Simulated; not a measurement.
# Optical response of InF (model structure)

What colour and refractive index does InF (model structure) have at this level of theory? The structure is a model built here, which may or may not match a known phase. It was built so: All Cl replaced by F and Tl replaced by In in the Pm-3m structure of TlCl.

Method: DFT, PBE, plane-wave PAW, default files, scalar-relativistic, independent-particle optical response without local fields.

### 1. Starting point

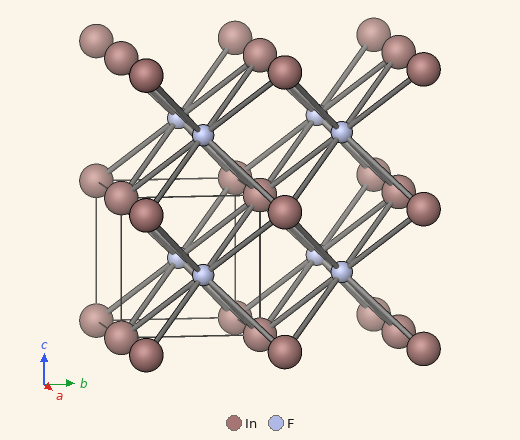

The cell as given, slightly off an axis (indium brown, fluorine light blue). 2×2×2 cells are drawn. Some periodic images of atoms are drawn too.

Structure file:

```cif
data_structure
_symmetry_space_group_name_H-M 'P 1'
_symmetry_Int_Tables_number 1
_cell_length_a 3.1634
_cell_length_b 3.1634
_cell_length_c 3.1634
_cell_angle_alpha 90.000
_cell_angle_beta 90.000
_cell_angle_gamma 90.000
_cell_volume 31.66
loop_
_atom_site_label
_atom_site_type_symbol
_atom_site_fract_x
_atom_site_fract_y
_atom_site_fract_z
_atom_site_occupancy
In1 In 0.00000 0.00000 0.00000 1
F2 F 0.50000 0.50000 0.50000 1
```

### 2. Relaxation

The structure was built or cut out here, so it is relaxed before any spectrum is computed.

This step: DFT, PBE, plane-wave PAW, default files, scalar-relativistic, relaxation.

Contents of input.yaml:

```yaml
crystal:
  lattice:
    - [3.16343806, 0.0, 0.0]
    - [0.0, 3.16343806, 0.0]
    - [0.0, 0.0, 3.16343806]
  atoms:
    - { symbol: In, position: [0.0, 0.0, 0.0] }
    - { symbol: F, position: [0.5, 0.5, 0.5] }
kpoints:
  mp_grid: { grid: [7, 7, 7] }
scf:
  occupations: { method: fermi_dirac, width: 0.05 }
hamiltonian:
  xc: pbe
  pseudopotentials: { kind: paw }
output:
  forces: true
  stress: true
relax:
  f_tol: 0.02
  max_steps: 50
  cell: {}
```

The run is started by

```
> dft run input.yaml --threads 4 --pin off --max-ram 8192MiB --backend cpu --events-out ev --progress --plain --runs-dir out
```

Numbers of over 12 decimals in the logs are rounded to 6 here.

What it wrote:

```text
Engine: dft, x86_64-unknown-linux-gnu
Pseudopotentials: kind: paw
Pseudopotential: In, paw, valence charge 13, recommended cutoff 420 eV (normal), In.paw
Pseudopotential: F, paw, valence charge 7, recommended cutoff 420 eV (normal), F.paw
Functional definition: PBE
  parameter kappa = 0.804
  parameter beta = 0.066725
  exchange = pbe_x(kappa = kappa, mu = beta*pi^2/3)
  correlation = pbe_c(beta = beta)
Crystal: 2 atoms, lattice volume = 31.658 Å³
Basis set: ecut = 420 eV, 619 PW (Γ), exchange–correlation on 48×48×48 points (8 copies of the dense FFT grid, shifted against one another)
Bands: 14, of which v1, the nominal top of the filled ones, is band 10 counted from 1 (9 counted from 0)
Symmetry: 48 space group operations
Space group: Pm-3m (ITA 221), of the structure as read, at distance tolerance 3.2e-5 Å
k-points: 20 of 343
Non-local potential: In, projectors of the file, l = 0: 2, l = 1: 2, l = 2: 2, l = 3: 2
Non-local potential: F, projectors of the file, l = 0: 2, l = 1: 2, l = 2: 1
PAW form: soft (Blöchl's): semilocal exchange-correlation on the pseudo side does not see the compensation charge
PAW one-centre angular grid: In, 590 points (default); XC on 64 Gauss nodes
PAW one-centre angular grid: F, 110 points (default); XC on 64 Gauss nodes
Initial density: superposition of atomic densities (neutral atoms: chi_scale 0, normalization atom), corrected by the library's trained network
Initial wavefunctions: pseudopotential atomic-orbital guess
Functional: x = pbe(κ = 0.804, μ = 0.219515), c = pbe(β = 0.066725)
SCF iter   1: F=—  HF=-6406.164738 eV  |F-HF|=—  |Δ(HF+E_count)|=         —  Δρ=1.15e-3  dr2=3.51e-4  ethr=1.77e-3  ⟨swp⟩=5.8  Hψ=1500  notcnv=0
preconditioner: auto → none  [insulator: Δε(μ)=0.359 eV  Ē_g=18.169 eV  σ=0.050 eV  W_gap=0.95  n_scr=6 (ndim 8)  ℏωp=29.5 eV  f_vac=0.000  D(μ)=0.04/eV (n_scr^D=0)  ε∞_Penn≈3.6]
SCF iter   2: F=—  HF=-6406.164325 eV  |F-HF|=—  |Δ(HF+E_count)|=   4.12e-4  Δρ=7.63e-4  dr2=7.79e-5  ethr=1.76e-6  ⟨swp⟩=2.1  Hψ=582  notcnv=0
SCF iter   3: F=—  HF=-6406.164382 eV  |F-HF|=—  |Δ(HF+E_count)|=   5.64e-5  Δρ=2.87e-4  dr2=1.38e-5  ethr=3.89e-7  ⟨swp⟩=2.5  Hψ=421  notcnv=0
SCF iter   4: F=—  HF=-6406.164404 eV  |F-HF|=—  |Δ(HF+E_count)|=   2.26e-5  Δρ=3.01e-5  dr2=1.63e-7  ethr=6.90e-8  ⟨swp⟩=2.0  Hψ=367  notcnv=0
iter 5 did not close the SCF: its close was put off for the readings that it lacked (scf_convergence_deferred on its scf_iter line)
SCF iter   5: F=-6406.164404 eV  HF=-6406.164404 eV  |F-HF|=6.68e-10  |Δ(HF+E_count)|=   3.52e-8  Δρ=4.75e-6  dr2=3.56e-9  ethr=8.14e-10  ⟨swp⟩=2.0  Hψ=404  notcnv=0
SCF iter   6: F=-6406.164404 eV  HF=-6406.164404 eV  |F-HF|=6.46e-11  |Δ(HF+E_count)|=  6.21e-10  Δρ=5.74e-7  dr2=7.24e-11  ethr=1.78e-11  ⟨swp⟩=1.8  Hψ=891  notcnv=0
SCF 1 converged in 6 iterations: F = -6406.164404 eV  dr2 = 7.24e-11
  greatest PAW one-centre occupation: 0.985 electrons in one spin orbital (limit 2), on the In atom at site 0 (counted from 0), in its partial waves of l = 2
relax step   1: F+E_penalty+E_count = -6406.16440444 eV  Δ(F+E_penalty+E_count) = +0.000e0 eV  max|allowed force component| = 1.149e-29 eV/Å  Δτ_max = 0.0000 Å  P = +11.492 GPa  Ω = 31.658 Å³  (6 SCF iters, dr2 threshold 1.00e-7 eV, accepted)
Crystal: 2 atoms, lattice volume = 36.517 Å³
Basis set: ecut = 420 eV, 739 PW (Γ), exchange–correlation on 48×48×48 points (8 copies of the dense FFT grid, shifted against one another)
Initial density: handed on by an earlier stage of this run
Initial wavefunctions: those handed on with the density
iter 1 solved again at ethr=8.27e-4 eV; its pass at ethr=3.10e-3 eV (dr2=1.65e-1 eV) is discarded
SCF iter   1: F=—  HF=-6406.368642 eV  |F-HF|=—  |Δ(HF+E_count)|=         —  Δρ=1.79e-2  dr2=1.65e-1  ethr=8.27e-4  ⟨swp⟩=1.0  Hψ=2097  notcnv=0
preconditioner: auto → none  [insulator: Δε(μ)=0.592 eV  Ē_g=17.355 eV  σ=0.050 eV  W_gap=0.99  n_scr=6 (ndim 8)  ℏωp=27.5 eV  f_vac=0.000  D(μ)=0.00/eV (n_scr^D=0)  ε∞_Penn≈3.5]
SCF iter   2: F=—  HF=-6406.324502 eV  |F-HF|=—  |Δ(HF+E_count)|=   4.41e-2  Δρ=5.38e-3  dr2=1.56e-2  ethr=8.25e-4  ⟨swp⟩=2.3  Hψ=410  notcnv=0
SCF iter   3: F=—  HF=-6406.318502 eV  |F-HF|=—  |Δ(HF+E_count)|=   6.00e-3  Δρ=9.00e-4  dr2=4.19e-4  ethr=7.82e-5  ⟨swp⟩=1.9  Hψ=456  notcnv=0
SCF iter   4: F=—  HF=-6406.318345 eV  |F-HF|=—  |Δ(HF+E_count)|=   1.57e-4  Δρ=2.09e-4  dr2=1.16e-5  ethr=2.09e-6  ⟨swp⟩=2.8  Hψ=447  notcnv=0
SCF iter   5: F=—  HF=-6406.318285 eV  |F-HF|=—  |Δ(HF+E_count)|=   5.99e-5  Δρ=4.58e-5  dr2=4.88e-7  ethr=5.78e-8  ⟨swp⟩=2.0  Hψ=440  notcnv=0
SCF iter   6: F=-6406.318286 eV  HF=-6406.318286 eV  |F-HF|=1.70e-8  |Δ(HF+E_count)|=   6.20e-7  Δρ=1.18e-5  dr2=2.04e-8  ethr=1.00e-9  ⟨swp⟩=4.7  Hψ=889  notcnv=0
SCF 2 converged in 6 iterations: F = -6406.318286 eV  dr2 = 2.04e-8
  greatest PAW one-centre occupation: 0.984 electrons in one spin orbital (limit 2), on the In atom at site 0 (counted from 0), in its partial waves of l = 2
relax step   2: F+E_penalty+E_count = -6406.31828589 eV  Δ(F+E_penalty+E_count) = -1.539e-1 eV  max|allowed force component| = 2.136e-29 eV/Å  Δτ_max = 0.0000 Å  P = +0.588 GPa  Ω = 36.517 Å³  energy of the carried Pulay correction = -1.262e-2 eV  (6 SCF iters, dr2 threshold 2.00e-7 eV, accepted)
Crystal: 2 atoms, lattice volume = 36.822 Å³
iter 1 solved again at ethr=3.18e-6 eV; its pass at ethr=3.10e-3 eV (dr2=6.37e-4 eV) is discarded
SCF iter   1: F=—  HF=-6406.318412 eV  |F-HF|=—  |Δ(HF+E_count)|=         —  Δρ=1.09e-3  dr2=5.88e-4  ethr=3.18e-6  ⟨swp⟩=2.0  Hψ=1819  notcnv=0
preconditioner: auto → none  [insulator: Δε(μ)=0.745 eV  Ē_g=17.262 eV  σ=0.050 eV  W_gap=1.00  n_scr=6 (ndim 8)  ℏωp=27.4 eV  f_vac=0.000  D(μ)=0.00/eV (n_scr^D=0)  ε∞_Penn≈3.5]
SCF iter   2: F=—  HF=-6406.318264 eV  |F-HF|=—  |Δ(HF+E_count)|=   1.49e-4  Δρ=3.29e-4  dr2=5.88e-5  ethr=2.94e-6  ⟨swp⟩=1.6  Hψ=306  notcnv=0
SCF iter   3: F=—  HF=-6406.318195 eV  |F-HF|=—  |Δ(HF+E_count)|=   6.81e-5  Δρ=5.52e-5  dr2=1.20e-6  ethr=2.94e-7  ⟨swp⟩=1.6  Hψ=301  notcnv=0
iter 4 did not close the SCF: its close was put off for the readings that it lacked (scf_convergence_deferred on its scf_iter line)
SCF iter   4: F=-6406.318195 eV  HF=-6406.318195 eV  |F-HF|=1.14e-8  |Δ(HF+E_count)|=   3.67e-7  Δρ=9.07e-6  dr2=2.31e-8  ethr=5.99e-9  ⟨swp⟩=2.6  Hψ=437  notcnv=0
iter 5 did not close the SCF: its close was put off for the readings that it lacked (scf_convergence_deferred on its scf_iter line)
SCF iter   5: F=-6406.318195 eV  HF=-6406.318195 eV  |F-HF|=1.32e-9  |Δ(HF+E_count)|=   1.91e-9  Δρ=2.38e-6  dr2=1.02e-9  ethr=1.16e-10  ⟨swp⟩=2.0  Hψ=439  notcnv=0
SCF iter   6: F=-6406.318195 eV  HF=-6406.318195 eV  |F-HF|=6.37e-12  |Δ(HF+E_count)|=   1.51e-9  Δρ=1.57e-7  dr2=9.23e-12  ethr=5.12e-12  ⟨swp⟩=1.0  Hψ=728  notcnv=0
SCF 3 converged in 6 iterations: F = -6406.318195 eV  dr2 = 9.23e-12
relax step   3: F+E_penalty+E_count = -6406.31819509 eV  Δ(F+E_penalty+E_count) = +9.080e-5 eV  max|allowed force component| = 1.505e-29 eV/Å  Δτ_max = 0.0000 Å  P = +0.088 GPa  Ω = 36.822 Å³  energy of the carried Pulay correction = -1.335e-2 eV  (6 SCF iters, dr2 threshold 2.00e-7 eV, accepted)
[...]
relax step   4: F+E_penalty+E_count = -6406.31808119 eV  Δ(F+E_penalty+E_count) = +1.139e-4 eV  max|allowed force component| = 1.591e-29 eV/Å  Δτ_max = 0.0000 Å  P = +0.001 GPa  Ω = 36.876 Å³  energy of the carried Pulay correction = -1.348e-2 eV  (6 SCF iters, dr2 threshold 1.92e-8 eV, accepted)
[...]
relax step   5: F+E_penalty+E_count = -6406.35135766 eV  Δ(F+E_penalty+E_count) = -3.328e-2 eV  max|allowed force component| = 2.090e-29 eV/Å  Δτ_max = 0.0000 Å  P = +1.390 GPa  Ω = 36.876 Å³  stress off target by 1.39e0 GPa  SCF on the basis re-selected at this cell (its energy is not comparable with the rows above)  (6 SCF iters)
[...]
relax step   6: F+E_penalty+E_count = -6406.35377430 eV  Δ(F+E_penalty+E_count) = -2.417e-3 eV  max|allowed force component| = 2.321e-29 eV/Å  Δτ_max = 0.0000 Å  P = +0.367 GPa  Ω = 37.743 Å³  energy of the carried Pulay correction = -2.279e-3 eV  (6 SCF iters, dr2 threshold 2.00e-7 eV, accepted)
[...]
relax step   7: F+E_penalty+E_count = -6406.35303728 eV  Δ(F+E_penalty+E_count) = +7.370e-4 eV  max|allowed force component| = 4.273e-30 eV/Å  Δτ_max = 0.0000 Å  P = -0.034 GPa  Ω = 38.116 Å³  energy of the carried Pulay correction = -3.399e-3 eV  (6 SCF iters, dr2 threshold 2.00e-7 eV, accepted)
iter 1 solved again at ethr=2.43e-7 eV; its pass at ethr=3.10e-3 eV (dr2=4.86e-5 eV) is discarded
SCF iter   1: F=—  HF=-6406.356558 eV  |F-HF|=—  |Δ(HF+E_count)|=         —  Δρ=3.13e-4  dr2=5.73e-6  ethr=2.43e-7  ⟨swp⟩=2.6  Hψ=2202  notcnv=0
preconditioner: auto → none  [insulator: Δε(μ)=0.871 eV  Ē_g=17.071 eV  σ=0.050 eV  W_gap=1.00  n_scr=6 (ndim 8)  ℏωp=26.9 eV  f_vac=0.000  D(μ)=0.00/eV (n_scr^D=0)  ε∞_Penn≈3.5]
SCF iter   2: F=—  HF=-6406.356534 eV  |F-HF|=—  |Δ(HF+E_count)|=   2.45e-5  Δρ=1.27e-4  dr2=7.40e-7  ethr=2.87e-8  ⟨swp⟩=2.0  Hψ=475  notcnv=0
SCF iter   3: F=—  HF=-6406.356546 eV  |F-HF|=—  |Δ(HF+E_count)|=   1.25e-5  Δρ=2.53e-5  dr2=3.05e-8  ethr=3.70e-9  ⟨swp⟩=2.0  Hψ=475  notcnv=0
SCF iter   4: F=—  HF=-6406.356547 eV  |F-HF|=—  |Δ(HF+E_count)|=   2.35e-7  Δρ=1.99e-6  dr2=8.16e-10  ethr=1.53e-10  ⟨swp⟩=2.0  Hψ=480  notcnv=0
SCF iter   5: F=—  HF=-6406.356547 eV  |F-HF|=—  |Δ(HF+E_count)|=  4.55e-12  Δρ=5.07e-7  dr2=4.53e-11  ethr=4.08e-12  ⟨swp⟩=2.0  Hψ=429  notcnv=0
SCF iter   6: F=-6406.356547 eV  HF=-6406.356547 eV  |F-HF|=1.82e-12  |Δ(HF+E_count)|=  6.28e-11  Δρ=6.87e-8  dr2=7.36e-13  ethr=1.00e-12  ⟨swp⟩=5.8  Hψ=1059  notcnv=0
SCF 8 converged in 6 iterations: F = -6406.356547 eV  dr2 = 7.36e-13
relax step   8: F+E_penalty+E_count = -6406.35654667 eV  Δ(F+E_penalty+E_count) = -3.509e-3 eV  max|allowed force component| = 7.954e-30 eV/Å  Δτ_max = 0.0000 Å  P = -0.007 GPa  Ω = 38.116 Å³  stress off target by 6.57e-3 GPa  SCF on the basis re-selected at this cell (its energy is not comparable with the rows above)  (6 SCF iters)
basis re-selected at this cell: Δ(F+E_penalty+E_count) = -3.509e-3 eV, ΔP = +0.028 GPa vs the last step (what re-selecting the basis moved, of the pressure what is left beyond the Pulay correction that the steps carried, after the strain that the cell walked since its last selection, with what the two solves' SCF thresholds leave and, on support functions, any second-order correction that the steps lacked; it is no m [...]
SCF converged after 6 iterations
Free energy (F): -6406.356547 eV
Harris-Foulkes:  -6406.356547 eV  (|F-HF|=1.82e-12)
Internal energy: -6406.356540 eV  (E = F + TS)
E sigma→0 (E₀):  -6406.356543 eV
Entropy (-TS):   -0.000006 eV (-0.003 meV/atom)
Fermi energy:    7.307433 eV
--- Per-component energies (eV) ---
  E_band       = -70.921306
  E_kinetic    = 443.925906
  E_local      = -1625.144608  (includes V_loc(G=0)·N_el)
  E_nonlocal   = 439.290901
  E_hartree    = 616.249285
  E_xc         = -296.053009
  E_vxc        = -202.119705  (∫ρ·V_xc dr)
  E_paw        = -4349.117573  (= ΣΔE_a)
  E_vpaw       = -359.374447  (= ΣTr[D̂ρ^β])
  E_aug_tail   = 0.002070  (compensation charges beyond the density's cutoff)
  E_ewald      = -1635.509513
  E_smearing   = -0.000006  (= −TS)
  E_closure    = -0.000000  (closes the sum)
  Σ components = -6406.356547   (vs F -6406.356547, Δ=0.00e0)
--- Forces (eV/Å), atoms counted from 1 ---
  atom   1  In    -0.00000000    -0.00000000    -0.00000000
  atom   2  F     -0.00000000     0.00000000     0.00000000
  max |Σ_I F_I| component: 1.77e-29 eV/Å
--- Stress (GPa, compression-positive) ---
       -0.006573      -0.000000       0.000000
       -0.000000      -0.006573       0.000000
        0.000000       0.000000      -0.006573
  P = ⅓ Tr σ = -0.0066 GPa (-0.066 kbar)
--- Relaxed structure (6 steps of the walk, 6 accepted, 2 SCFs on fresh bases) ---
  F+E_penalty+E_count = -6406.35654667 eV   max|allowed force component| = 7.954e-30 eV/Å   (the final SCF, on the basis selected at the relaxed cell)
  cell:  # Å, volume = 38.1162 Å³
    - [3.365400, 0, 0]
    - [0, 3.365400, 0]
    - [0, 0, 3.365400]
  atoms:
    - { symbol: In, position: [0, 0, 0] }
    - { symbol: F, position: [0.500000, 0.500000, 0.500000] }
```

Wall time 1.4 s (4 threads of Intel Xeon 6975P-C (Granite Rapids), shared host); peak memory 0.36 GiB; 3.8 s of CPU time.

The steps of the relaxation:

| step | energy less that of the first step (eV) | largest force component (eV/Å) | pressure (GPa) | volume (Å³) |
| --- | --- | --- | --- | --- |
| 1 | 0.0000 | 0.0000 | 11.49 | 31.66 |
| 2 | -0.1539 | 0.0000 | 0.59 | 36.52 |
| 3 | -0.1538 | 0.0000 | 0.09 | 36.82 |
| 4 | -0.1537 | 0.0000 | 0.00 | 36.88 |
| 5* | -0.1870 | 0.0000 | 1.39 | 36.88 |
| 6 | -0.1894 | 0.0000 | 0.37 | 37.74 |
| 7 | -0.1886 | 0.0000 | -0.03 | 38.12 |
| 8* | -0.1921 | 0.0000 | -0.01 | 38.12 |

Relaxation steps marked * repeat the geometry before them on a plane-wave basis chosen anew for their cell, so energy and pressure can jump there.

The run keeps the 48 symmetry operations that it works with, so distortions that break them were not tested.

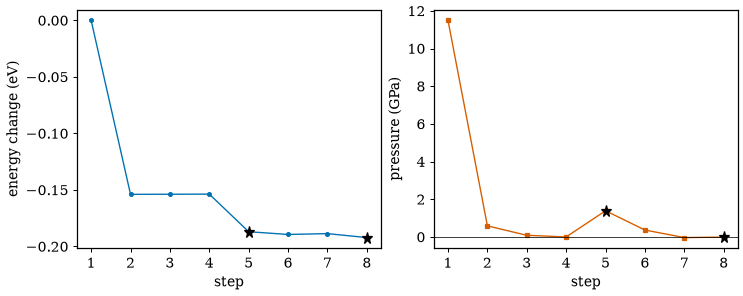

Energy and pressure along the relaxation. Stars mark steps on a basis chosen anew.

| conventional cell, symmetrised | before | after | change |
| --- | --- | --- | --- |
| a (Å) | 3.163 | 3.365 | +6.4 % |
| b (Å) | 3.163 | 3.365 | +6.4 % |
| c (Å) | 3.163 | 3.365 | +6.4 % |
| volume (Å³/atom) | 15.83 | 19.06 | +20.4 % |

Final coordinates:

```xyz
2
Lattice="3.3654 0.0000 0.0000 0.0000 3.3654 0.0000 0.0000 0.0000 3.3654" Properties=species:S:1:pos:R:3 pbc="T T T"
In    0.0000    0.0000    0.0000
F     1.6827    1.6827    1.6827
```

The relaxation ends with a pressure of -0.01 GPa.

### 3. Ground state and bands

First the ground state: is it a metal or has it a gap?

This step: DFT, PBE, plane-wave PAW, default files, scalar-relativistic, ground state.

Contents of input.yaml:

```yaml
crystal:
  lattice:
    - [3.3653998727, 0.0, 0.0]
    - [0.0, 3.3653998727, 0.0]
    - [0.0, 0.0, 3.3653998727]
  atoms:
    - { symbol: In, position: [0.0, 0.0, 0.0] }
    - { symbol: F, position: [0.5, 0.5, 0.5] }
kpoints:
  mp_grid: { grid: [7, 7, 7] }
  band_path:
    path:
      - [[0.0, 0.0, 0.0], [0.0, 0.5, 0.0], [0.5, 0.5, 0.0], [0.0, 0.0, 0.0], [0.5, 0.5, 0.5], [0.0, 0.5, 0.0]]
      - [[0.5, 0.5, 0.0], [0.5, 0.5, 0.5]]
    npoints: 10
scf:
  occupations: { method: fermi_dirac, width: 0.05 }
  n_extra_bands: 6
hamiltonian:
  xc: pbe
  pseudopotentials: { kind: paw }
output:
  forces: true
  stress: true
  populations: true
  write_bands: true
  write_density: true
  write_potential: true
  elf: true
  volumetric_format: npy
```

What it wrote:

```text
[...]
Crystal: 2 atoms, lattice volume = 38.116 Å³
Basis set: ecut = 420 eV, 739 PW (Γ), exchange–correlation on 48×48×48 points (8 copies of the dense FFT grid, shifted against one another)
Bands: 16, of which v1, the nominal top of the filled ones, is band 10 counted from 1 (9 counted from 0)
Symmetry: 48 space group operations
[...]
k-points: 20 of 343
[...]
SCF iter   1: F=—  HF=-6406.356878 eV  |F-HF|=—  |Δ(HF+E_count)|=         —  Δρ=7.68e-4  dr2=2.03e-4  ethr=1.77e-3  ⟨swp⟩=5.8  Hψ=1652  notcnv=0  defer=1
[...]
SCF iter   6: F=-6406.356547 eV  HF=-6406.356547 eV  |F-HF|=2.49e-8  |Δ(HF+E_count)|=   5.49e-8  Δρ=9.50e-6  dr2=2.67e-8  ethr=5.00e-10  ⟨swp⟩=10.4  Hψ=1868  notcnv=0
SCF 1 converged in 6 iterations: F = -6406.356547 eV  dr2 = 2.67e-8
[...]
NSCF: frozen V_eff on 62 k-points
SCF converged after 6 iterations
Free energy (F): -6406.356547 eV
[...]
Internal energy: -6406.356540 eV  (E = F + TS)
E sigma→0 (E₀):  -6406.356543 eV
Entropy (-TS):   -0.000006 eV (-0.003 meV/atom)
Fermi energy:    7.307407 eV
[...]
--- Stress (GPa, compression-positive) ---
       -0.006268       0.000000       0.000000
        0.000000      -0.006268       0.000000
        0.000000       0.000000      -0.006268
  P = ⅓ Tr σ = -0.0063 GPa (-0.063 kbar)
--- Band table (eV; the first three rows and the last of 20) ---
  k-point 0: bands = [... 6 lower, 1.2762, 3.5758, 3.5758, 3.5758, 15.0761, 15.0761, 15.0761, 16.3658, ... 2 higher]
  k-point 1: bands = [... 6 lower, 1.1812, 3.6220, 3.6220, 3.8239, 12.7139, 15.1431, 15.1431, 16.5770, ... 2 higher]
  k-point 2: bands = [... 6 lower, 0.9985, 3.7268, 3.7268, 4.5418, 9.9896, 15.2909, 15.2909, 17.2173, ... 2 higher]
  k-point 19: bands = [... 6 lower, 3.0723, 3.2120, 3.2120, 6.8647, 9.4993, 9.4993, 10.5253, 17.6907, ... 2 higher]
--- Löwdin populations: 2 sites ---
  site symbol       q [e]
     0     In     12.4422
     1      F      7.5153
  spilling = 0.002125 (of n_electrons = 20.000000)
```

The job ended after 0.38 s (4 threads; peak memory 0.35 GiB).

Numbers from this step:

* free energy: -6406.3565 eV
* Fermi energy: 7.307 eV
* electrons: 20
* symmetry operations: 48
* pressure: -0.006268 GPa
* volume: 38.12 Å³
* gap on the path: 0 eV

There are states at the Fermi level within the smearing, so the occupations stay smeared and the carriers get a Drude term. The cell is left with a pressure of 0.0 GPa after its relaxation.

The electronic bands at the labelled points (eV, zero at the Fermi level; # counts the bands kept):

| point | #1 | #2 | #3 | #4 | #5 | #6 | #7 | #8 |
| --- | --- | --- | --- | --- | --- | --- | --- | --- |
| Γ | -6.03 | -3.73 | -3.73 | -3.73 | 7.77 | 7.77 | 7.77 | 9.06 |
| X | -6.45 | -3.48 | -3.48 | -1.15 | -0.17 | 8.11 | 8.11 | 11.66 |
| M | -4.86 | -4.86 | -3.45 | -2.28 | 2.67 | 2.67 | 8.02 | 10.38 |
| Γ | -6.03 | -3.73 | -3.73 | -3.73 | 7.77 | 7.77 | 7.77 | 9.06 |
| R | -4.08 | -4.08 | -4.08 | 0.51 | 1.98 | 1.98 | 1.98 | 10.46 |
| X | -6.45 | -3.48 | -3.48 | -1.15 | -0.17 | 8.11 | 8.11 | 11.66 |
| jump to M | -4.86 | -4.86 | -3.45 | -2.28 | 2.67 | 2.67 | 8.02 | 10.38 |
| R | -4.08 | -4.08 | -4.08 | 0.51 | 1.98 | 1.98 | 1.98 | 10.46 |

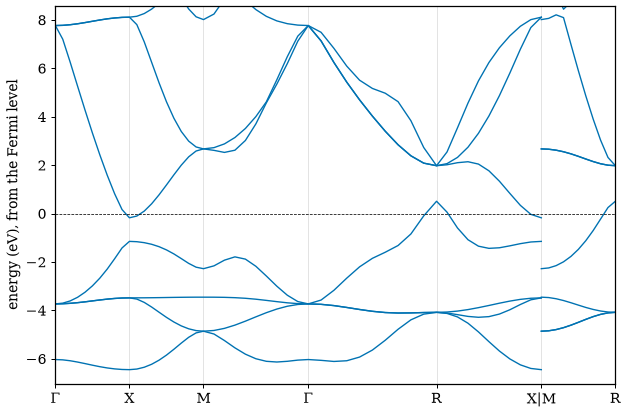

Electronic bands along the path.

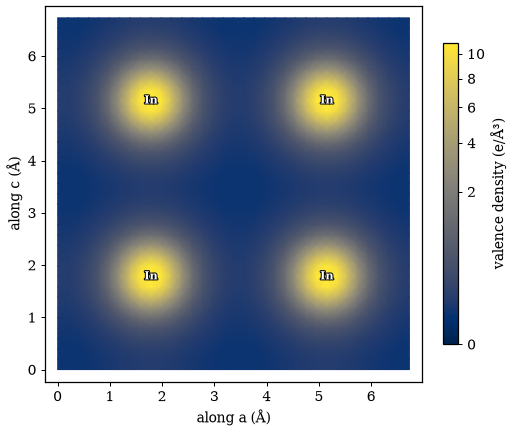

Valence density in the ac plane at fractional y = 0.000, with atoms of In within 0.2 Å of it. It is the smooth field of the valence electrons, not physical close to the nuclei. The map starts off the cell's origin, so that atoms lie inside it. The colour scale is stretched toward low values.

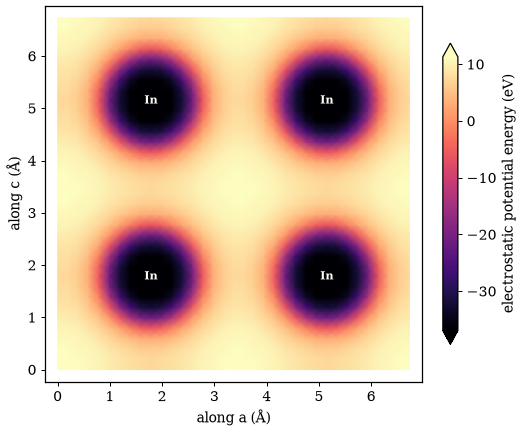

Electrostatic potential energy in the ac plane at fractional y = 0.000, with atoms of In within 0.2 Å of it. With pseudopotentials it is smooth inside the atoms' cores, unlike the true potential. The map starts off the cell's origin, so that atoms lie inside it.

(Part 1 of 2 ends here.)

[Logs are printed without paths, hosts, clocks, repeated set-up lines and the standing remarks that a program may print on its own settings, such as how far it seeks lower states.]

[Hosts, paths, dates, database ids (printed as entryN), source tags and the programs' standing remarks are cut or masked in the printed files.]
